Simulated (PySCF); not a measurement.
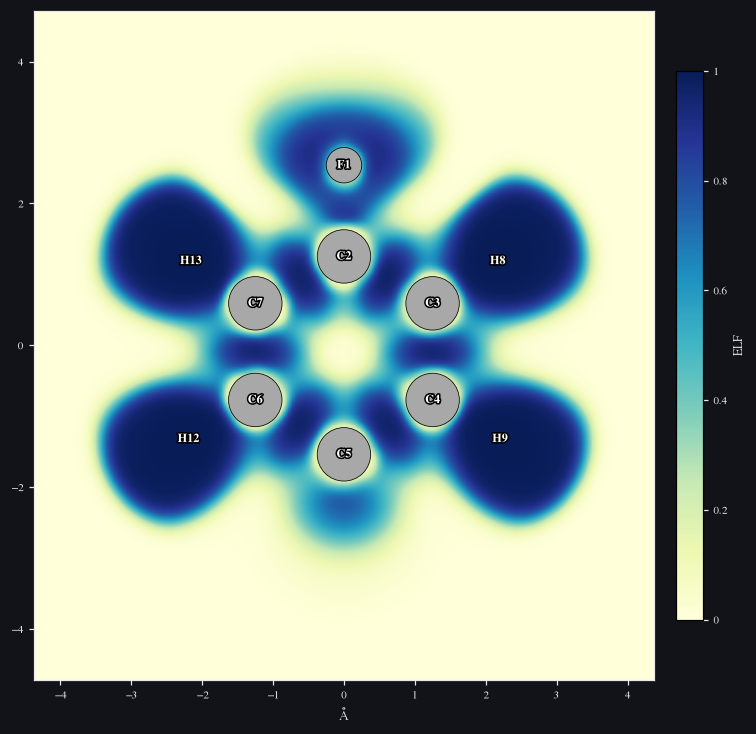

The picture shows: C6H6F (SMILES [F+]=C1C=CCC=C1) (charge +1). ELF on the plane of atoms C5, C6 and C7. Grey discs cover the atomic cores.

Geometry: PBE0-D3(BJ)/def2-SVP.

Level of theory: DFT single point, gas phase, functional PBE0 (PySCF 2.14.0, density-fitted response routines).

Input file:

```
{"job": {"kind": "sp", "xc": "PBE0", "basis": "ma-def2-SVP", "d3": "d3bj", "grid": 2}, "charge": 1, "multiplicity": 1}
F      2.513666     0.795384     0.802831
C      1.340778     0.424783     0.426054
C      0.953755    -0.910063     0.686122
C     -0.288195    -1.304033     0.286098
C     -1.202811    -0.380017    -0.393280
C     -0.720312     0.986207    -0.622382
C      0.521921     1.378452    -0.221530
H      1.655594    -1.575273     1.193689
H     -0.625416    -2.328992     0.468658
H     -2.173168    -0.346876     0.151897
H     -1.536656    -0.825497    -1.357571
H     -1.384381     1.694258    -1.127606
H      0.907803     2.388008    -0.378365
```

Launched as:

```sh
OMP_NUM_THREADS=1 python redox_run.py task.json out
```

> Read the bonding off the picture.

- The section cuts through F, C and H sites.
- C–F (1.29 Å): the ELF peaks at about 0.85 between the atoms: a shared but strongly polarised pair.
- C–C (1.36 Å): the ELF peaks at about 0.95 between the atoms; localised, covalent bonding.
- C–H (1.09 Å): the ELF climbs to about 1 towards the hydrogen, as it does in any bond to H (an ordinary covalent bond to hydrogen).
- C–C (1.41 Å): the ELF peaks at about 0.95 between the atoms: localised, covalent bonding.
- C–C (1.47 Å): the ELF peaks at about 0.95 between the atoms, as expected for localised, covalent bonding.
- The ELF also peaks beside F1, away from the bonds: lone-pair regions.

Timing: the PySCF run behind this (13 atoms in its input) took 19 s (wall time) on one thread of Arm Neoverse N1, with a peak memory of 0.62 GiB. The host was shared with other jobs.
